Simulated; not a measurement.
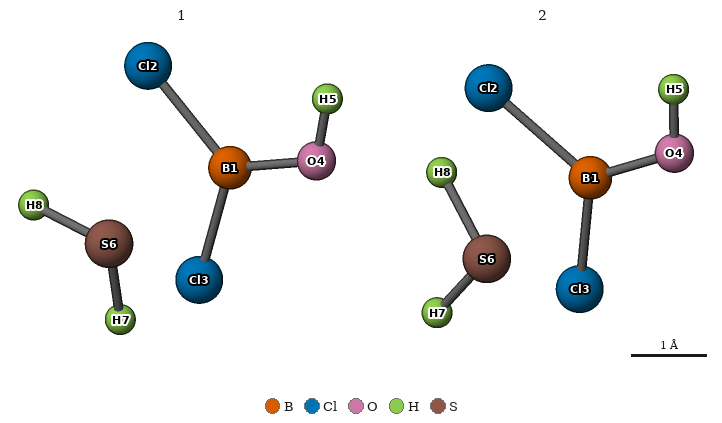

Two geometries of BH₃SOCl₂, drawn at one scale. One is the start of a relaxation, the other its converged end. Style: ball-and-stick. Shown from a free direction.

Method: RKS BHLYP-D4/def2-SVP. Set-up: no spin polarisation; force threshold 0.03 eV/Å; at most 50 steps.

Question: Which of the two is the end point?

Answer: Structure 1 is the relaxed one. The run was meant to prepare an end point of a later path (reaction) calculation, from a guessed geometry; whether the relaxed structure still is that end point isn't judged here. The atom that moves furthest after the best rigid fit is H8 (0.78 Å). By element the largest moves are H 0.78 Å, Cl 0.43 Å, S 0.36 Å, B 0.17 Å, O 0.13 Å. Near-neighbour distances that change, for instance: B1–Cl2 1.830 → 1.766 Å, S6–H8 1.374 → 1.340 Å, B1–Cl3 1.746 → 1.757 Å, B1–O4 1.322 → 1.326 Å. Bond angles that change, for instance: Cl3–B1–O4 121.0° → 118.8°, Cl2–B1–O4 119.8° → 121.8°. The energy falls by 0.132 eV in 18 accepted moves (22 points after the start). The largest force component goes from 0.88 to 0.016 eV/Å. The line search rejected the trial steps at points 5, 10, 12, 19 of the run, counted from 0. The forces were under the threshold at step 18 (counted from 0), but the run went on from there. The run took 95 s on 2 threads of Intel(R) Xeon(R) Platinum 8259CL CPU @ 2.50GHz (Skylake/Cascade Lake) (shared host), peak memory 0.24 GiB.

Limits of the set-up: the start holds two separate molecules, 2.6 Å apart at their closest, whose relative position is a soft coordinate.
